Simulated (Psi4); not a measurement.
# HOI (hypoiodous acid): a chain of runs

We compute a geometry optimisation (PBEh-3c/def2-mSVP), then the harmonic vibrations of HOI (hypoiodous acid). 

The results are computed with Psi4 1.11.

## 1. Starting point

The species is HOI (3 atoms), meant as a singlet with charge 0. As SMILES, `OI`. The shape is that of a PBE0-D4/def2-TZVP optimisation. The run starts from this shape.

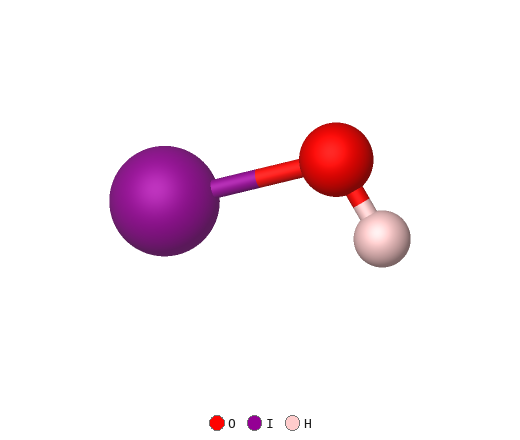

Viewed from a chosen angle; oxygen red, iodine purple, hydrogen pink.

## 2. A geometry optimisation at PBEh-3c/def2-mSVP (density fitting, core potential) (run 1)

File hio.inp:

```
memory 1.6 GB

molecule {
  0 1
  O     -0.376230    -0.467640    -0.253400
  I      1.247110     0.130190     0.697040
  H     -0.870890     0.337450    -0.443630
  symmetry c1
}

set {
  geom_maxiter 60
}

E, wfn = opt('pbeh-3c', return_wfn=True)
```

Launch:

```bash
$ psi4 hio.inp hio.out -n 1
```

hio.out:

```text
[...]
    !!!  WARNING: ECP capability is in beta. Please check occupations closely.  !!!
[...]
  Running in c1 symmetry.
[...]
  Nuclear repulsion =   63.490741611066156
[...]
  Multiplicity = 1
[...]
  Nalpha       = 17
  Nbeta        = 17
[...]
    Number of basis functions: 43
[...]
   @DF-RKS iter   1:  -373.23652215454604   -3.13170e+00   1.18449e-02 DIIS/ADIIS
[...]
    !!!  WARNING: ECP capability is in beta. Please check occupations closely.  !!!
[...]
   @DF-RKS iter   6:  -373.36053874925011   -3.06954e-12   6.10397e-09 DIIS
[...]
    Orbital Energies [Eh]
    ---------------------
    Doubly Occupied:
       1A    -19.533440     2A     -7.125020     3A     -5.111376
       4A     -5.090514     5A     -5.089924     6A     -2.065515
       7A     -2.058452     8A     -2.057831     9A     -2.039508
      10A     -2.039508    11A     -1.117838    12A     -0.769330
      13A     -0.554606    14A     -0.442649    15A     -0.423011
      16A     -0.316693    17A     -0.299116
[...]
  @DF-RKS Final Energy:  -373.36053874925011
   => Energetics <=
    Nuclear Repulsion Energy =             62.9359243830956885
    One-Electron Energy =                -747.3455943955308385
    Two-Electron Energy =                 329.6357651538692721
    DFT Exchange-Correlation Energy =     -18.5932213203191168
    Empirical Dispersion Energy =           0.0065874296349186
    VV10 Nonlocal Energy =                  0.0000000000000000
    Total Energy =                       -373.3605387492501109
[...]
 Multipole Moments:
 ------------------------------------------------------------------------------------
     Multipole            Electronic (a.u.)      Nuclear  (a.u.)        Total (a.u.)
 ------------------------------------------------------------------------------------
 L = 1.  Multiply by 2.5417464519 to convert [e a0] to [Debye]
 Dipole X            :         18.7143173          -18.6905714            0.0237459
 Dipole Y            :          5.0559397           -4.4015699            0.6543698
 Dipole Z            :         -0.0000000            0.0000000           -0.0000000
 Magnitude           :                                                    0.6548005
[...]
  -Total Gradient:
     Atom            X                  Y                   Z
    ------   -----------------  -----------------  -----------------
       1       -0.000004945591    -0.000012603922    -0.000000000000
       2        0.000025347572     0.000012666288    -0.000000000000
       3        0.000004065757     0.000015842685    -0.000000000000
[...]
    Final optimized geometry and variables:
    Molecular point group: c1
    Full point group: Cs
    Geometry (in Angstrom), charge = 0, multiplicity = 1:
    O           -1.672963551460    -0.525205264595     0.000000000000
    I            0.228480536361     0.064040937825    -0.000000000000
    H           -2.218929444676     0.271408192481    -0.000000000000
    Psi4 run time: 0:00:09.02
[...]
```

On the terminal:

```text
Optimizer: Optimization complete!
```

Wall time 11 s (1 thread of Intel Xeon 6975P-C (Granite Rapids), shared host); peak memory 0.33 GiB.

The path in brief:

| step | energy from the first frame kept (eV) | largest force (eV/Å) |
| --- | --- | --- |
| 0 | 0.0000 | 0.4687 |
| 1 | -0.0048 | 0.2888 |
| 2 | -0.0071 | 0.0153 |
| 3 | -0.0071 | 0.0015 |

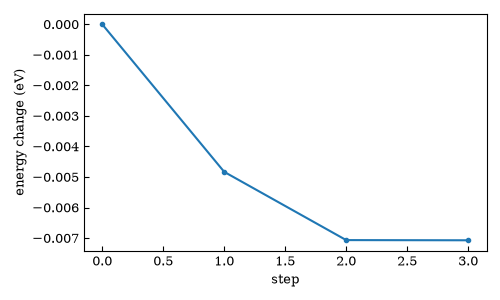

Energy along the run.

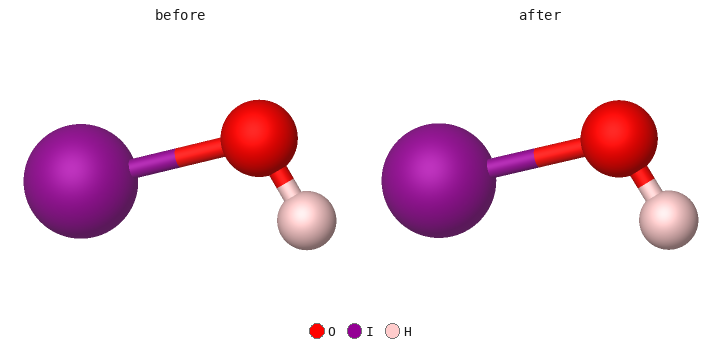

Before and after, at one scale.

After the run. Bond lengths: O1–I2 1.991 Å, O1–H3 0.966 Å. Angles: I2–O1–H3 107.2°.

## 3. The harmonic vibrations at PBEh-3c/def2-mSVP (density fitting, core potential) (run 2)

File hio.dat:

```
memory 1.6 GB

molecule {
  0 1
  O     -0.392809    -0.457977    -0.261519
  I      1.249472     0.128987     0.698214
  H     -0.905193     0.335551    -0.462633
}

set t 298.15
set rotational_symmetry_number 1

e_tot, wfn = frequencies('pbeh-3c', return_wfn=True)
print_variables()
```

Launch:

```bash
$ psi4 -n 1 hio.dat hio.out
```

hio.out:

```text
[...]
    !!!  WARNING: ECP capability is in beta. Please check occupations closely.  !!!
[...]
  Running in cs symmetry.
[...]
  Nuclear repulsion =   62.935924585370458
[...]
  Multiplicity = 1
[...]
  Nalpha       = 17
  Nbeta        = 17
[...]
    Number of basis functions: 43
[...]
   @DF-RKS iter   1:  -373.23701445621754   -3.15044e+00   1.53005e-02 DIIS/ADIIS
[...]
  Running in c1 symmetry.
[...]
   @DF-RKS iter  12:  -373.36053874826638   -7.38964e-13   3.18903e-09 DIIS
[...]
    Orbital Energies [Eh]
    ---------------------
    Doubly Occupied:
       1A    -19.533441     2A     -7.125020     3A     -5.111376
       4A     -5.090513     5A     -5.089924     6A     -2.065515
       7A     -2.058452     8A     -2.057831     9A     -2.039508
      10A     -2.039508    11A     -1.117838    12A     -0.769330
      13A     -0.554605    14A     -0.442648    15A     -0.423011
      16A     -0.316693    17A     -0.299116
[...]
  @DF-RKS Final Energy:  -373.36053874826638
   => Energetics <=
    Nuclear Repulsion Energy =             62.9359052616711665
    One-Electron Energy =                -747.3455623444343701
    Two-Electron Energy =                 329.6357514340741091
    DFT Exchange-Correlation Energy =     -18.5932205314376802
    Empirical Dispersion Energy =           0.0065874318604417
    VV10 Nonlocal Energy =                  0.0000000000000000
    Total Energy =                       -373.3605387482663787
[...]
 Multipole Moments:
 ------------------------------------------------------------------------------------
     Multipole            Electronic (a.u.)      Nuclear  (a.u.)        Total (a.u.)
 ------------------------------------------------------------------------------------
 L = 1.  Multiply by 2.5417464519 to convert [e a0] to [Debye]
 Dipole X            :         18.7143180          -18.6905722            0.0237457
 Dipole Y            :          5.0559375           -4.4015689            0.6543686
 Dipole Z            :         -0.0022216            0.0039760            0.0017544
 Magnitude           :                                                    0.6548016
[...]
  -Total Gradient:
     Atom            X                  Y                   Z
    ------   -----------------  -----------------  -----------------
       1       -0.000003157516    -0.000015270665    -0.000000035407
       2        0.000025295856     0.000012681256     0.000000011693
       3        0.000002329548     0.000018494376     0.000000046011
[...]
  ==> Harmonic Vibrational Analysis <==
[...]
  Freq [cm^-1]                 620.8792           1180.5651           3881.8069
[...]
  IR activ [km/mol]            12.7376             48.9258             112.1985
[...]
  Total E_0, Enthalpy at 0 [K]                                                         -373.34759135 [Eh]
[...]
  Total H, Enthalpy at  298.15 [K]                                                     -373.34364768 [Eh]
[...]
  Total G, Gibbs energy at  298.15 [K]                                                 -373.37253363 [Eh]
[...]
```

The script printed:

```text
Warning: used thermodynamics relations inappropriate for low-frequency modes: ['620.8792']
```

Run time: 27 s. Hardware: 1 thread of Intel Xeon 6975P-C (Granite Rapids), shared host; peak memory 0.31 GiB.

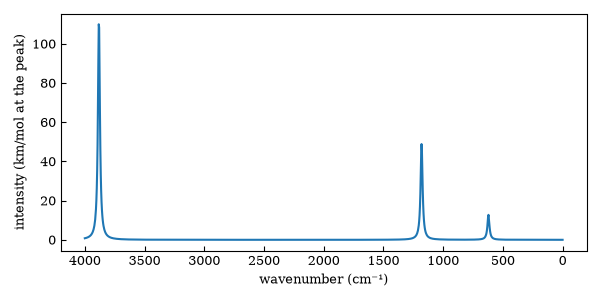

Harmonic infrared spectrum, unscaled, lines broadened by 10 cm⁻¹.

## 4. Results

| quantity | value |
| --- | --- |
| run 1, PBEh-3c/def2-mSVP: total energy at the end | -373.36054 Eh |
| run 1, PBEh-3c/def2-mSVP: dipole moment | 1.66 D |
| run 1, PBEh-3c/def2-mSVP: HOMO energy | -8.14 eV |
| run 1, PBEh-3c/def2-mSVP: LUMO energy | -1.87 eV |
| run 1, PBEh-3c/def2-mSVP: HOMO–LUMO gap | 6.27 eV |
| run 2, PBEh-3c/def2-mSVP: lowest harmonic wavenumber | 621 cm⁻¹ |
| run 2, PBEh-3c/def2-mSVP: highest harmonic wavenumber | 3882 cm⁻¹ |
| run 2, PBEh-3c/def2-mSVP: zero-point energy | 34.0 kJ/mol |
| run 2, PBEh-3c/def2-mSVP: ideal-gas entropy at 298.15 K (symmetry number 1 as used) | 60.8 cal/(mol K) |

**Reading.** The optimisation (run 1, PBEh-3c/def2-mSVP) took 4 steps and changed the energy by -0.007 eV. All 3 modes (run 2, PBEh-3c/def2-mSVP) are real, so the shape is a minimum at this level.
